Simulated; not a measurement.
# Calculations on C$_{2}$H$_{12}$N$_{2}$Si$_{2}$

**1. Relaxation**

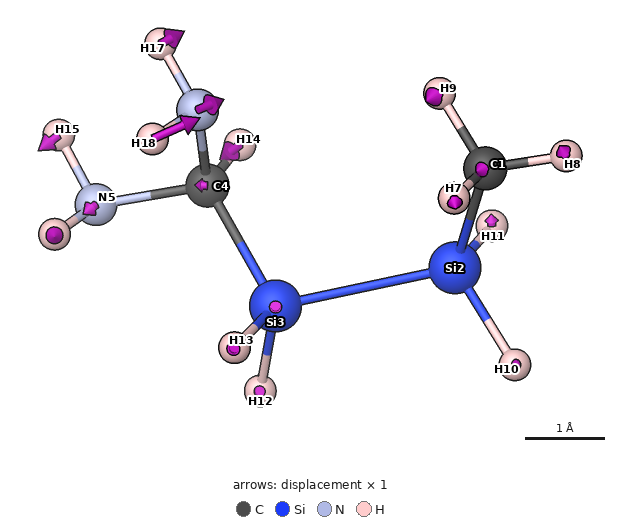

A relaxation of C2H12N2Si2. The starting structure is drawn; purple arrows show the displacements, at their true length. The two geometries are superimposed by the best rigid fit.

Style: ball-and-stick. Shown at a tilt.

The run was meant to prepare an end point of a later path (inversion) calculation, from a guessed geometry; whether the relaxed structure still is that end point isn't judged here.

These are results of RKS PBE-D4/6-31G*, not measurements. (no spin polarisation; force threshold 0.015 eV/Å; at most 40 steps)

**Atoms of which element are displaced furthest, and by how much?**

Hydrogen: up to 0.68 Å, against 0.46 Å for nitrogen.

**What did the optimiser do to the structure, and how much energy did it gain?**

The atom that moves furthest after the best rigid fit is an H atom (0.68 Å). Largest moves by element: H 0.68 Å, N 0.46 Å, C 0.22 Å, Si 0.15 Å. Near-neighbour distances that change, for instance: C–Si 1.833 → 1.929 Å, C–H 1.042 → 1.103 Å, C–Si 1.851 → 1.897 Å, H–Si 1.472 → 1.508 Å. Bond angles that change, for instance: N–C–N 99.0° → 119.4°, Si–C–H 117.0° → 106.2°, C–Si–H 112.7° → 106.3°. After 11 geometry steps the energy has fallen by 25.3 kcal/mol. The largest force component goes from 5.6 to 0.0087 eV/Å. The run took 43 s on 2 threads of Arm Neoverse V2, with other jobs on the host, peak memory 0.18 GiB.

**2. Relaxation**

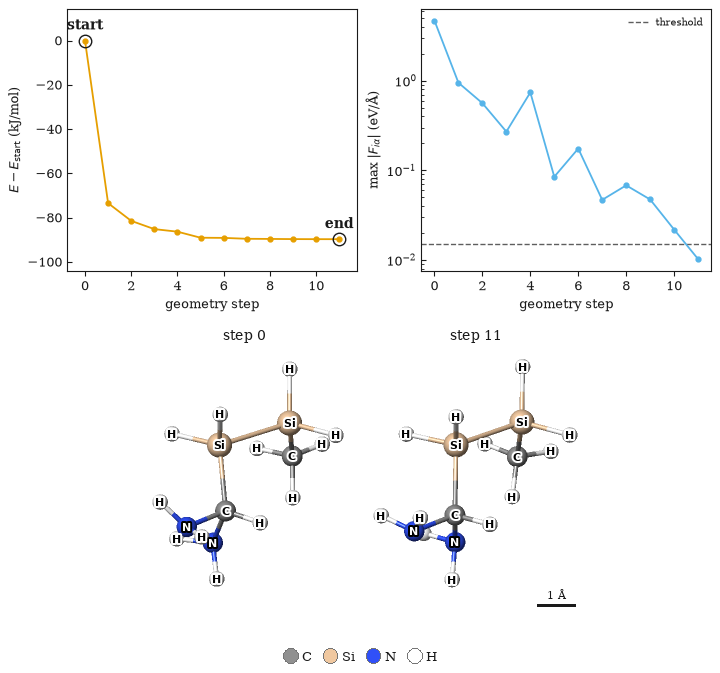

First and last geometry of a relaxation of C₂H₁₂N₂Si₂, with the history of the run. A ball-and-stick model, seen from a free direction.

The run was meant to prepare an end point of a later path (inversion) calculation, from a guessed geometry; whether the relaxed structure still is that end point isn't judged here.

These are results of an electronic-structure code, RKS PBE-D4/6-31G*, not measurements.

Input
```yaml
crystal:
  periodic: [false, false, false]
  atoms:
    - { symbol: C, position_ang: [0.713, -2.4023, -0.9798] }
    - { symbol: Si, position_ang: [1.7329, -0.8585, -0.9415] }
    - { symbol: Si, position_ang: [0.4133, 1.0403, -0.6806] }
    - { symbol: C, position_ang: [-0.3676, 0.9388, 0.975] }
    - { symbol: "N", position_ang: [-1.0807, 2.1629, 1.3094] }
    - { symbol: "N", position_ang: [-1.5235, -0.0062, 0.9513] }
    - { symbol: H, position_ang: [-0.0475, -2.2939, -1.7929] }
    - { symbol: H, position_ang: [1.3016, -3.2406, -1.1688] }
    - { symbol: H, position_ang: [0.1273, -2.4804, -0.0087] }
    - { symbol: H, position_ang: [2.5116, -0.7564, -2.1863] }
    - { symbol: H, position_ang: [2.7118, -0.9718, 0.1906] }
    - { symbol: H, position_ang: [1.3486, 2.248, -0.7113] }
    - { symbol: H, position_ang: [-0.5963, 1.1901, -1.7936] }
    - { symbol: H, position_ang: [0.2505, 0.6697, 1.7772] }
    - { symbol: H, position_ang: [-0.63199, 2.6323, 2.11801] }
    - { symbol: H, position_ang: [-1.14346, 2.84852, 0.58344] }
    - { symbol: H, position_ang: [-1.9347, -0.0551, 1.8746] }
    - { symbol: H, position_ang: [-2.2655, 0.3084, 0.3329] }
basis:
  gaussian: { orbitals: "6-31G*" }
hamiltonian:
  xc: pbe
  dispersion: d4
relax:
  f_tol: 0.015
  max_steps: 40
```

Launched with:
```bash
dft run input.yaml --threads 2 --pin off --max-ram 3072MiB --backend cpu --events-out ev --progress --plain --runs-dir out
```

Q: Read the history and describe the run.

A: It converged. H15 moves most after the best rigid fit: 0.63 Å. Largest moves by element: H 0.63 Å, N 0.31 Å, Si 0.21 Å, C 0.18 Å. Some distances before and after: Si3–C4 1.833 → 1.934 Å, C1–H8 1.042 → 1.103 Å, C4–H14 1.048 → 1.107 Å, C1–Si2 1.851 → 1.897 Å. Among the angles between lasting bonds that change: N5–C4–N6 99.0° → 112.7°, Si3–C4–H14 117.0° → 107.7°, C4–Si3–H13 112.7° → 105.2°. Among other motions, groups turn about C4–N5 by about 35°. Over 11 geometry steps the energy falls by 89.8 kJ/mol. Largest force component: 4.7 eV/Å at the start, 0.01 eV/Å at the end. The run took 42 s on 2 threads of Arm Neoverse V2, on a shared host, peak memory 0.18 GiB.

**3. Path**

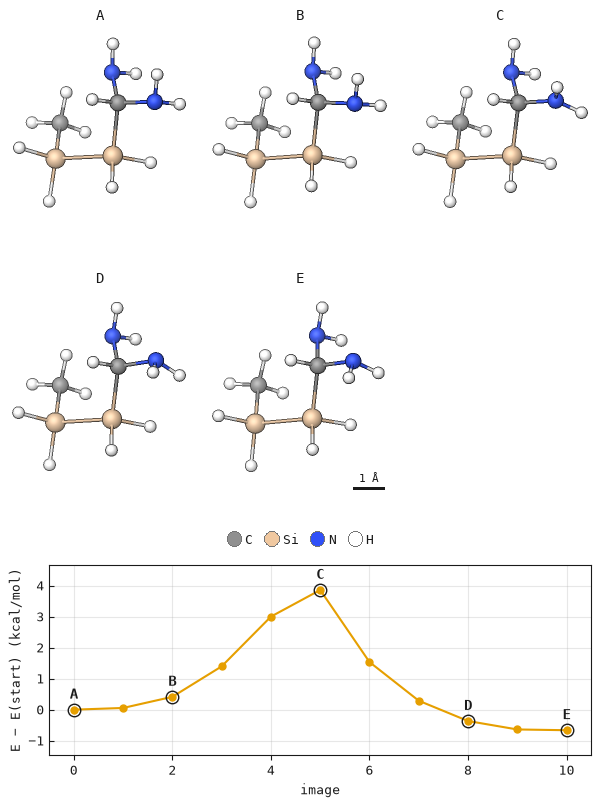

A search for the minimum-energy path of C2H12N2Si2 by the nudged elastic band. Images are numbered from 0 (start) to 10 (end). Frames A to E are images 0, 2, 5, 8, 10. Style: ball-and-stick. Shown from a free direction.

All numbers below come from an electronic-structure code, RKS PBE-D4/6-31G*. Run with 9 movable images; climbing image; force threshold 0.05 eV/Å; iteration limit 34; starting path by image-dependent pair potential.

Q: What happens along the path, and what is the barrier?

A: The motion is an umbrella inversion at an N atom. No bond forms or breaks between the ends. Among the angles between lasting bonds that change up to the highest image: C–N–H 109.8° → 121.1°, C–N–H 110.7° → 121.9°. Forward barrier 3.86 kcal/mol, backward barrier 4.52 kcal/mol, with image 5 at the top; the reaction energy is −0.66 kcal/mol. The band converged in 7 iterations. The largest component of the band force went from 0.69 to 0.024 eV/Å. The climbing image converged on the top of the path. Its vibrational analysis gives one imaginary mode (613i cm⁻¹), as a transition state must have.

The run took 3.9 min on 2 threads of Arm Neoverse V2, on a shared host, peak memory 0.19 GiB.
